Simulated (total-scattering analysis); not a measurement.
# From S(Q) to G(r): range and window, shown on aqueous CsF

The sample is aqueous CsF at 330 K, 90 atoms in a periodic box. The method: ab initio molecular dynamics, DFT, revPBE-D3(BJ), plane waves, PAW, Langevin thermostat, no spin, fixed volume, run in the unnamed code. The density is 1.60 g/cm³, the mean pressure 0.6 GPa. All curves are averages over 0.7 ps. Such a short run of a small cell gives bond lengths well, but not slow rearrangements or the number of rare bonds. It starts from the last frame of a classical run.

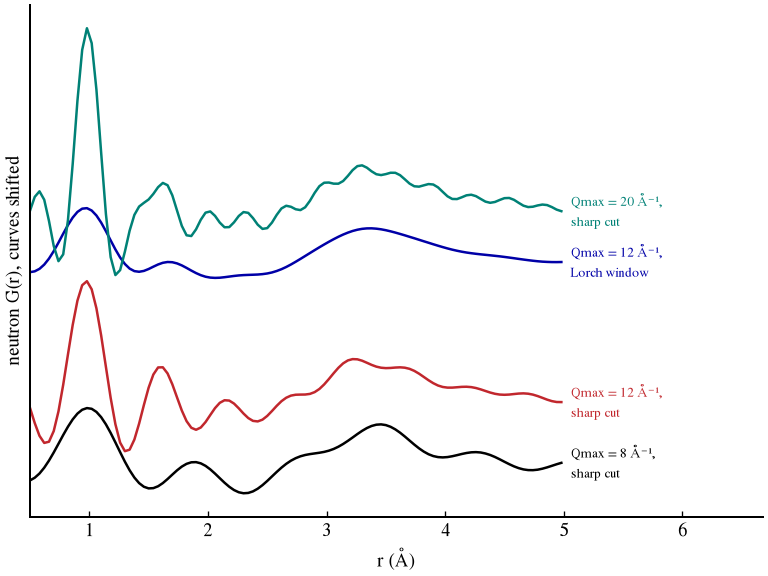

G(r) is the sine transform of Q(S(Q) − 1), and S(Q) is only known up to some Qmax. With a sharp cut and a larger Qmax narrow peaks get sharper: the one at 0.98 Å rises from 1.7 Å⁻² at 8 Å⁻¹ to 6.0 Å⁻² at 20 Å⁻¹.

Unless a measurement is named, the values are calculated.

Cost of the run (unnamed code, dynamics of 910 steps, revPBE-D3(BJ), Cs3H56O28F3, 90 atoms, k-mesh 1×1×1, cutoff 420 eV): 49 min of wall time on 4 threads of Arm Neoverse V2, shared host.
